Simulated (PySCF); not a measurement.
**NMR shielding calculation of C$_{4}$H$_{5}$O$_{4}$S (charge −1)**

C$_{4}$H$_{5}$O$_{4}$S, charge −1, computed with GIAO revPBE/pcSseg-1 NMR shielding, non-relativistic, gas phase (PySCF 2.14.0).

The geometry comes from this level: GFN2-xTB. It belongs to a series of runs on one base structure; here: revPBE/pcSseg-1; aux def2-universal-jkfit. Figures and captions count atoms from 1; the log counts them from 0 in places.

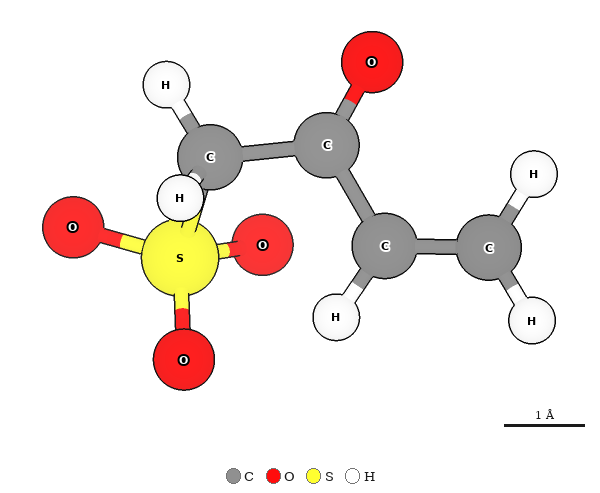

The input geometry (ball-and-stick view, seen at a tilt).

### Input
```
{"job": {"kind": "nmr", "xc": "revPBE", "basis": "pcSseg-1", "pop": false, "scf": {"aux": "def2-universal-jkfit"}}, "charge": -1, "multiplicity": 1}
C      2.303210    -0.892116     0.225950
C      1.015569    -0.581336     0.273558
C      0.535364     0.810955     0.105513
O      1.238336     1.699276    -0.352451
C     -0.867309     0.987220     0.489306
S     -1.806721    -0.146270    -0.688986
O     -1.877348    -1.404155     0.048738
O     -3.091792     0.521884    -0.830342
O     -1.022058    -0.216010    -1.906914
H      3.045534    -0.122437     0.076216
H      2.662199    -1.903756     0.330301
H      0.235553    -1.316860     0.405152
H     -1.131503     0.567420     1.451007
H     -1.239710     1.995711     0.350785
```

The first line tells a small driver script what to run in PySCF; the rest is the geometry in Å.

Run on 1 CPU thread, shared host.

Command:
```bash
OMP_NUM_THREADS=1 python <driver script> task.json out
```

### What the program printed
```
final grid: 128272 points
cycle   1  E = -853.7399510197  dE =  2.114e+00  |g| = 1.683e+00  |ddm| = 3.907e+00
cycle   2  E = -849.9646978487  dE =  3.775e+00  |g| = 4.221e+00  |ddm| = 6.838e+00
cycle   3  E = -854.0517113476  dE = -4.087e+00  |g| = 8.062e-01  |ddm| = 6.160e+00
cycle   4  E = -854.2419081889  dE = -1.902e-01  |g| = 1.876e-01  |ddm| = 1.146e+00
cycle   5  E = -854.2416103822  dE =  2.978e-04  |g| = 2.088e-01  |ddm| = 3.487e-01
cycle   6  E = -854.2493461531  dE = -7.736e-03  |g| = 4.906e-02  |ddm| = 2.179e-01
cycle   7  E = -854.2497735739  dE = -4.274e-04  |g| = 1.686e-02  |ddm| = 6.022e-02
cycle   8  E = -854.2498344477  dE = -6.087e-05  |g| = 6.612e-03  |ddm| = 2.271e-02
cycle   9  E = -854.2498417684  dE = -7.321e-06  |g| = 2.679e-03  |ddm| = 7.731e-03
cycle  10  E = -854.2498431153  dE = -1.347e-06  |g| = 6.699e-04  |ddm| = 2.901e-03
cycle  11  E = -854.2498432081  dE = -9.274e-08  |g| = 2.468e-04  |ddm| = 8.027e-04
cycle  12  E = -854.2498432196  dE = -1.152e-08  |g| = 9.776e-05  |ddm| = 2.341e-04
cycle  13  E = -854.2498432221  dE = -2.480e-09  |g| = 3.207e-05  |ddm| = 1.197e-04
cycle  14  E = -854.2498432223  dE = -2.306e-10  |g| = 1.334e-05  |ddm| = 3.772e-05
converged SCF energy = -854.2498432223

GIAO shielding tensors (ppm)
atom      isotropic    diamagn.    paramagn.     s11        s22        s33       span
  0 C       67.693     253.390    -185.697    -34.700     67.289    170.488    205.188
  1 C       35.390     261.005    -225.616    -79.204     31.520    153.854    233.058
  2 C       -6.814     248.950    -255.764    -89.066    -33.502    102.125    191.191
  3 O     -236.911     402.535    -639.446   -752.657   -317.216    359.140   1111.798
  4 C      106.436     259.244    -152.808     73.379    104.925    141.005     67.625
  5 S      191.265    1050.630    -859.365     50.035    243.006    280.756    230.721
  6 O       68.169     405.925    -337.756    -15.362     62.309    157.560    172.923
  7 O       33.236     399.323    -366.086    -45.203     23.628    121.284    166.486
  8 O       52.852     406.073    -353.221      5.542     67.951     85.064     79.522
  9 H       25.995      32.338      -6.343     23.301     25.537     29.146      5.845
 10 H       26.856      30.877      -4.020     24.594     26.528     29.447      4.853
 11 H       22.518      34.688     -12.171     17.433     19.605     30.516     13.083
 12 H       27.408      33.738      -6.330     25.302     26.476     30.446      5.144
 13 H       28.317      33.084      -4.767     25.478     28.505     30.967      5.489
```

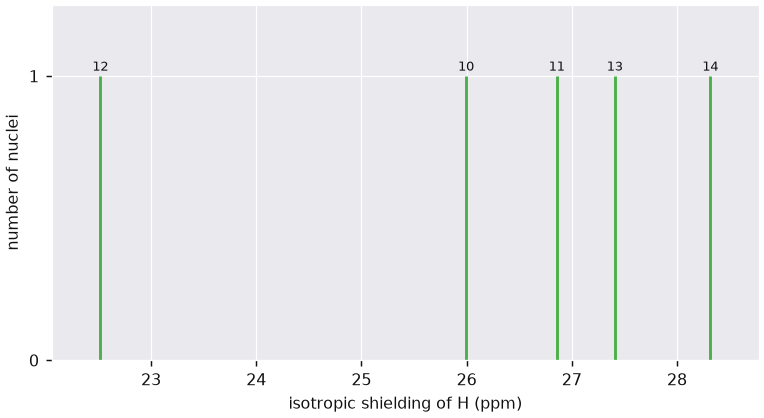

Isotropic shieldings of the hydrogen nuclei in this fixed geometry, labelled by atom number; shielding grows to the right, so chemical shift grows to the left. The least shielded is H12 (22.5 ppm), the most shielded H14 (28.3 ppm).

### Summary

| quantity | value |
| --- | --- |
| outcome | converged |
| total energy | −854.249843 hartree |
| HOMO | −0.94 eV |
| LUMO | 1.35 eV |
| isotropic shielding, C | −6.8 to 106.4 ppm |
| isotropic shielding, O | −236.9 to 68.2 ppm |
| isotropic shielding, S | 191.3 ppm |
| isotropic shielding, H | 22.5 to 28.3 ppm |
| wall time | 25 s |
| peak memory | 0.87 GiB |

### Remarks

Settings chosen away from the usual ones: revPBE/pcSseg-1; aux def2-universal-jkfit.

Hardware used: one thread of Intel Xeon 6975P-C. The machine was shared with other jobs.
